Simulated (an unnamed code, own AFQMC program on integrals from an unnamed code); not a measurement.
# The germanium atom (triplet): AFQMC on the coupled-cluster ladder, def2-TZVPP, part 2 of 2

unnamed code, Gaussian basis, and an in-house AFQMC program on its integrals; all values are calculated; def2-TZVPP, frozen cores. The steps go on from the part before.

**14. Phaseless AFQMC, single-determinant trial on UHF**

It reads the integrals that the CCSD(T) run on this determinant wrote.

Command:

```
> afqmc ham --method phaseless --trial hf --walkers 4000 --populations 20 --least-time 40 --time-step 0.005 --steps-per-block 20 --equilibration-blocks 112 --max-blocks 4000 --target-error 0.00036 --factor-cut 1e-05 --start spin_pure --seed 8413 --taylor-order 6
```

Standard output:

```text
orbitals 34  electrons 3 1  factors 260 of 319
reference energy -2075.32100260 Eh
CCSD correlation -0.06478205 Eh in 9 cycles, weight of the determinant in the CISD state 0.9444
energy of the start -2075.321086 Eh
 block  time / (1/Eh)  mean weight  energy / Eh
     1     0.100  1.0002  -2075.330062
     2     0.200  1.0003  -2075.337594
     3     0.300  1.0003  -2075.343648
     4     0.400  1.0004  -2075.348848
     5     0.500  1.0002  -2075.353018
     6     0.600  1.0003  -2075.356896
     7     0.700  1.0002  -2075.360169
     8     0.800  1.0002  -2075.362543
     9     0.900  1.0001  -2075.365075
    10     1.000  1.0001  -2075.367330
    15     1.500  1.0000  -2075.374622
    22     2.200  1.0000  -2075.380133
    29     2.900  0.9998  -2075.384145
    36     3.600  0.9999  -2075.386038
    43     4.300  1.0000  -2075.387416
    50     5.000  0.9999  -2075.387529
    57     5.700  0.9999  -2075.386174
    64     6.400  1.0000  -2075.386641
    71     7.100  0.9999  -2075.386890
    78     7.800  1.0000  -2075.386883
    85     8.500  1.0000  -2075.385354
    92     9.200  1.0000  -2075.385615
    99     9.900  1.0001  -2075.384845
   106    10.600  1.0001  -2075.386761
   113    11.300  0.9998  -2075.386889
   120    12.000  1.0002  -2075.385368
   127    12.700  1.0001  -2075.386397
   134    13.400  0.9999  -2075.385564
   141    14.100  1.0000  -2075.383920
   148    14.800  0.9996  -2075.384133
   155    15.500  0.9999  -2075.384930
   162    16.200  0.9997  -2075.385700
   169    16.900  1.0000  -2075.384778
   176    17.600  1.0001  -2075.385230
   183    18.300  0.9999  -2075.385422
   190    19.000  0.9998  -2075.386443
   197    19.700  0.9998  -2075.383646
   204    20.400  1.0000  -2075.386196
   211    21.100  1.0001  -2075.385040
   218    21.800  0.9997  -2075.384804
   225    22.500  1.0000  -2075.384129
   232    23.200  1.0000  -2075.383679
   239    23.900  1.0001  -2075.385137
   246    24.600  1.0001  -2075.385178
   253    25.300  1.0002  -2075.384740
   260    26.000  1.0001  -2075.383542
   267    26.700  1.0001  -2075.384245
   274    27.400  0.9998  -2075.384802
   281    28.100  0.9998  -2075.384129
   288    28.800  0.9995  -2075.388358
   295    29.500  1.0000  -2075.384416
   302    30.200  0.9999  -2075.383749
error from the spread of 20 populations
energy -2075.385004 +/- 0.000342 Eh
```

Energy -56474.1029 ± 0.0093 eV. Caveats: constraint bias not in the error.

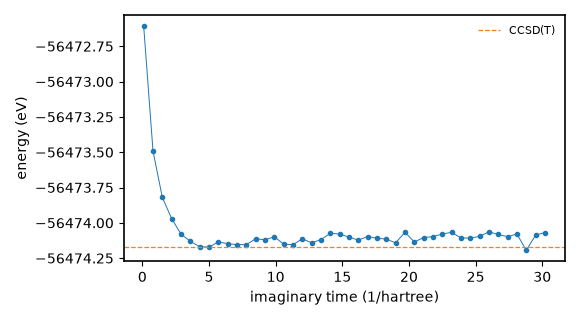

Block energies along the walk.

**15. Free-projection AFQMC, CISD trial on UHF**

It reads the integrals that the CCSD(T) run on this determinant wrote.

Command:

```
> afqmc ham --method free --trial cisd --walkers 4000 --time-step 0.03 --max-blocks 4000 --target-error 0.00014 --factor-cut 1e-05 --seed 9275 --times 0,0.3,0.6,1.2,1.8,2.4,3.6,4.8,6 --taylor-order 8
```

Standard output:

```text
orbitals 34  electrons 3 1  factors 260 of 319
reference energy -2075.32100260 Eh
CCSD correlation -0.06478205 Eh in 9 cycles, weight of the determinant in the CISD state 0.9444
repeat  energy at the last time / Eh  error
    10  -2075.388073  0.000034
    20  -2075.388119  0.000024
    30  -2075.388128  0.000021
time / (1/Eh)  energy / Eh  error  mean overlap
  0.00  -2075.385782  0.000001  1.0588
  0.30  -2075.386902  0.000006  1.0581
  0.60  -2075.387446  0.000007  1.0572
  1.20  -2075.387874  0.000008  1.0580
  1.80  -2075.388012  0.000009  1.0591
  2.40  -2075.388060  0.000010  1.0610
  3.60  -2075.388107  0.000010  1.0626
  4.80  -2075.388155  0.000016  1.0615
  6.00  -2075.388128  0.000020  1.0635
energy -2075.388128 +/- 0.000020 Eh
```

Energy -56474.1880 ± 0.0005 eV. Caveats: remainder of the start not in the error.

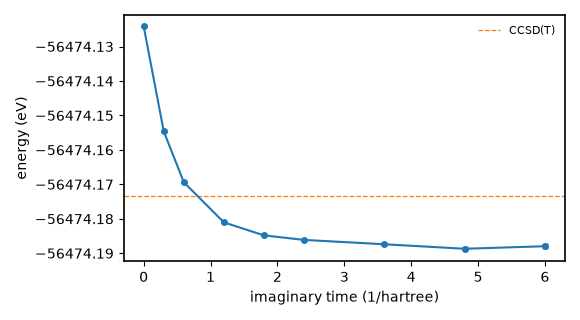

Energy against projection time, with error bars.

**16. AFQMC on the ladder**

The full CI on restricted orbitals is not used as the yardstick for these unrestricted rows.

On the UHF determinant, counted from CCSDT(Q) (a yardstick, not exact):

```
                                                              level  energy (eV)  from CCSDT(Q) (kcal/mol)  statistical error (kcal/mol)
                                                                 HF  -56472.3614                    +42.12                                    
                                                                MP2  -56473.7202                    +10.79                                    
                                                               CCSD  -56474.1242                     +1.47                                    
                                                            CCSD(T)  -56474.1734                     +0.34                                    
                                                           CCSDT(Q)  -56474.1879                      0.00                                    
              Phaseless AFQMC, CISD trial, step 0.005, 4000 walkers  -56474.1837                     +0.10                          0.01
Phaseless AFQMC, single-determinant trial, step 0.005, 4000 walkers  -56474.1029                     +1.96                          0.21
         Free-projection AFQMC, CISD trial, step 0.03, 4000 walkers  -56474.1880                      0.00                          0.01
```

The functionals' totals stand on their own zeros and serve differences with other points: PBE -56507.213 eV; r2SCAN -56515.419 eV; PBE0 -56508.666 eV; B3LYP -56517.101 eV; wB97M-V -56512.768 eV; B2PLYP -56504.649 eV.

**17. What came out**

This closing draws on all 2 parts.

| quantity | value |
| --- | --- |
| CCSD(T) on UHF from CCSDT(Q) | +0.34 kcal/mol |
| Phaseless AFQMC, CISD trial on UHF from CCSDT(Q) | +0.10 ± 0.01 kcal/mol |
| Phaseless AFQMC, single-determinant trial on UHF from CCSDT(Q) | +1.96 ± 0.21 kcal/mol |
| Free-projection AFQMC, CISD trial on UHF from CCSDT(Q) | 0.00 ± 0.01 kcal/mol |

In words: On UHF the phaseless walk with the CISD trial lies +0.10 kcal/mol from CCSDT(Q), 7 times its error bar. A single-determinant trial moves the result by +1.86 kcal/mol. Free projection has no constraint; at the last time it gives 0.00 ± 0.01 kcal/mol, and from a start that isn't spin pure other spins can mix in. Error bars are statistical and leave out the constraint, the time step and what remains of the start.
